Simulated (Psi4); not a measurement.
# CH7AlSi (SMILES [CH3][AlH][SiH3]) at TPSS/cc-pVDZ

What is the energy change on altering one bond length of CH7AlSi at TPSS/cc-pVDZ? 

Program for the calculation: Psi4 1.11.

1 further run of the same task is left out (set aside as unsound or not needed). Runs told in other sessions of the task aren't counted.

### 1 The structure to begin with

CH7AlSi: 10 atoms, total charge 0, spin state singlet. As SMILES, `[CH3][AlH][SiH3]`. Geometry: relaxed at PBE0-D4/def2-TZVP.

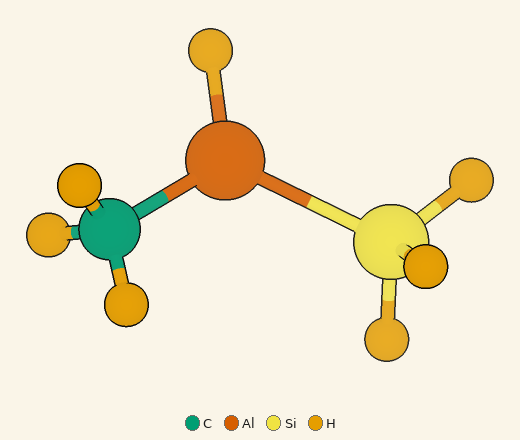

The structure, seen from a chosen angle (carbon teal, aluminium orange, silicon yellow, hydrogen amber).

### 2 The energy at TPSS/cc-pVDZ

The input, input.inp:

```
memory 2.2 GB

molecule mol {
  0 1
  C     -1.428400     0.967200    -0.792400
  Al     0.409100     0.309500    -0.720900
  Si     1.161700    -1.107300     1.145400
  H     -1.909200     0.659300    -1.727500
  H     -2.050600     0.624100     0.036600
  H     -1.438000     2.063000    -0.790400
  H      1.416900     0.709200    -1.887700
  H      0.334900    -2.347600     1.241000
  H      1.000200    -0.395000     2.448500
  H      2.586600    -1.533600     1.050400
  symmetry c1
}

set globals {
  basis cc-pVDZ
  puream true
  e_convergence 1e-09
  d_convergence 1e-08
  scf_type pk
  dft_radial_points 99
  dft_spherical_points 590
}

energy("tpss")
print_variables()
```

Launch:

```bash
$ psi4 input.inp input.out -n 1
```

input.out:

```text
[...]
  Running in c1 symmetry.
[...]
  Nuclear repulsion =  127.815678252016326
[...]
  Multiplicity = 1
[...]
  Nalpha       = 20
  Nbeta        = 20
[...]
    Number of basis functions: 85
[...]
   @RKS iter   1:  -573.92586967617240   -3.32667e-01   9.26186e-03 DIIS/ADIIS
[...]
   @RKS iter  11:  -574.27792526018868   -3.18323e-12   3.02620e-09 DIIS
[...]
    Orbital Energies [Eh]
    ---------------------
    Doubly Occupied:
       1A    -65.673867     2A    -55.640648     3A     -9.978751
       4A     -5.099517     5A     -3.986864     6A     -3.474523
       7A     -3.474373     8A     -3.473504     9A     -2.562752
      10A     -2.553487    11A     -2.552409    12A     -0.631723
      13A     -0.485453    14A     -0.361736    15A     -0.357932
      16A     -0.353391    17A     -0.310067    18A     -0.309566
      19A     -0.259179    20A     -0.233984
[...]
  @RKS Final Energy:  -574.27792526018868
   => Energetics <=
    Nuclear Repulsion Energy =            127.8156782520163262
    One-Electron Energy =               -1048.1174818416220660
    Two-Electron Energy =                 393.6847832065714670
    DFT Exchange-Correlation Energy =     -47.6609048771543797
    Empirical Dispersion Energy =           0.0000000000000000
    VV10 Nonlocal Energy =                  0.0000000000000000
    Total Energy =                       -574.2779252601886810
[...]
 Multipole Moments:
 ------------------------------------------------------------------------------------
     Multipole            Electronic (a.u.)      Nuclear  (a.u.)        Total (a.u.)
 ------------------------------------------------------------------------------------
 L = 1.  Multiply by 2.5417464519 to convert [e a0] to [Debye]
 Dipole X            :          2.0716738           -2.4225707           -0.3508969
 Dipole Y            :         -0.1148445            0.3413707            0.2265262
 Dipole Z            :         -0.9559226            0.7769082           -0.1790144
 Magnitude           :                                                    0.4544105
[...]
```

Wall time 39 s (1 thread of Intel Xeon Platinum 8559C (Emerald Rapids), shared host); peak memory 1.4 GiB.

### 3 The distorted shape, same level

The input, run.py:

```python
import psi4

psi4.set_memory('2200 MB')
psi4.set_num_threads(1)
psi4.core.set_output_file('psi4.out', False)

geom = psi4.geometry("""
0 1
C     -1.379947     0.753499    -1.183350
Al     0.457553     0.095799    -1.111850
Si     1.210153    -1.321001     0.754450
H     -1.860747     0.445599    -2.118450
H     -2.002147     0.410399    -0.354350
H     -1.389547     1.849299    -1.181350
H      1.465353     0.495499    -2.278650
H      0.383353    -2.561301     0.850050
H      1.000200    -0.395000     2.448500
H      2.635053    -1.747301     0.659450
symmetry c1
""")

psi4.set_options({
    'puream': True,
    'e_convergence': 1e-09,
    'd_convergence': 1e-08,
    'scf_type': 'pk',
    'dft_radial_points': 99,
    'dft_spherical_points': 590,
})

result, w = psi4.energy("tpss/cc-pVDZ", return_wfn=True)
psi4.oeprop(w, "MAYER_INDICES", "MULLIKEN_CHARGES", "DIPOLE")
print(f'total energy {result:.8f} hartree = {result * 27.211386:.5f} eV')
```

Launch:

```bash
$ python run.py
```

psi4.out:

```text
[...]
  Running in c1 symmetry.
[...]
  Nuclear repulsion =  126.361924282538126
[...]
  Multiplicity = 1
[...]
  Nalpha       = 20
  Nbeta        = 20
[...]
    Number of basis functions: 85
[...]
   @RKS iter   1:  -573.89207617742443   -3.80107e-01   9.25804e-03 DIIS/ADIIS
[...]
   @RKS iter  12:  -574.24477404238405   -1.02318e-12   1.67111e-09 DIIS
[...]
    Orbital Energies [Eh]
    ---------------------
    Doubly Occupied:
       1A    -65.699998     2A    -55.646234     3A     -9.981051
       4A     -5.120276     5A     -3.992213     6A     -3.496802
       7A     -3.494861     8A     -3.493962     9A     -2.568031
      10A     -2.558989    11A     -2.557687    12A     -0.633780
      13A     -0.478710    14A     -0.364016    15A     -0.359876
      16A     -0.356280    17A     -0.316991    18A     -0.279793
      19A     -0.261218    20A     -0.237693
[...]
  @RKS Final Energy:  -574.24477404238405
   => Energetics <=
    Nuclear Repulsion Energy =            126.3619242825381264
    One-Electron Energy =               -1044.9517891622147090
    Two-Electron Energy =                 391.9207361270764522
    DFT Exchange-Correlation Energy =     -47.5756452897838713
    Empirical Dispersion Energy =           0.0000000000000000
    VV10 Nonlocal Energy =                  0.0000000000000000
    Total Energy =                       -574.2447740423840514
[...]
 Multipole Moments:
 ------------------------------------------------------------------------------------
     Multipole            Electronic (a.u.)      Nuclear  (a.u.)        Total (a.u.)
 ------------------------------------------------------------------------------------
 L = 1.  Multiply by 2.5417464519 to convert [e a0] to [Debye]
 Dipole X            :          2.1265909           -2.4642618           -0.3376708
 Dipole Y            :         -0.4026392            0.5252483            0.1226092
 Dipole Z            :         -1.5635377            1.1132986           -0.4502391
 Magnitude           :                                                    0.5759947
[...]
  Mulliken Charges: (a.u.)
   Center  Symbol    Alpha    Beta     Spin     Total
       1     C     3.12544  3.12544  0.00000 -0.25088
       2    AL     6.29645  6.29645  0.00000  0.40709
       3    SI     7.01520  7.01520  0.00000 -0.03040
       4     H     0.47580  0.47580  0.00000  0.04840
       5     H     0.47577  0.47577  0.00000  0.04845
       6     H     0.47505  0.47505  0.00000  0.04990
       7     H     0.55665  0.55665  0.00000 -0.11330
       8     H     0.51820  0.51820  0.00000 -0.03640
       9     H     0.54468  0.54468  0.00000 -0.08937
      10     H     0.51674  0.51674  0.00000 -0.03348
[...]
```

On the terminal:

```text
total energy -574.24477404 hartree = -15625.99620 eV
```

Wall time 40 s (1 thread of Intel Xeon Platinum 8559C (Emerald Rapids), shared host); peak memory 1.4 GiB.

### 4 Summary of results

At TPSS/cc-pVDZ:

| quantity | value |
| --- | --- |
| first shape: total energy | -574.27793 Eh |
| first shape: dipole moment | 1.15 D |
| first shape: HOMO energy | -6.37 eV |
| first shape: LUMO energy | -2.30 eV |
| first shape: HOMO–LUMO gap | 4.07 eV |
| distorted shape: total energy | -574.24477 Eh |
| distorted shape: dipole moment | 1.46 D |
| distorted shape: HOMO energy | -6.47 eV |
| distorted shape: LUMO energy | -2.51 eV |
| distorted shape: HOMO–LUMO gap | 3.95 eV |
| energy change with the Si3–H9 bond stretched from 1.494 to 1.942 Å | 0.902 eV |

In words: With the Si3–H9 bond stretched from 1.494 to 1.942 Å the energy rises by 0.90 eV (87.0 kJ/mol). The first shape isn't relaxed at this level, so the change isn't measured from a minimum. Mulliken charges (distorted shape) run from -0.25 on C1 to +0.41 on Al2; they depend strongly on the basis.
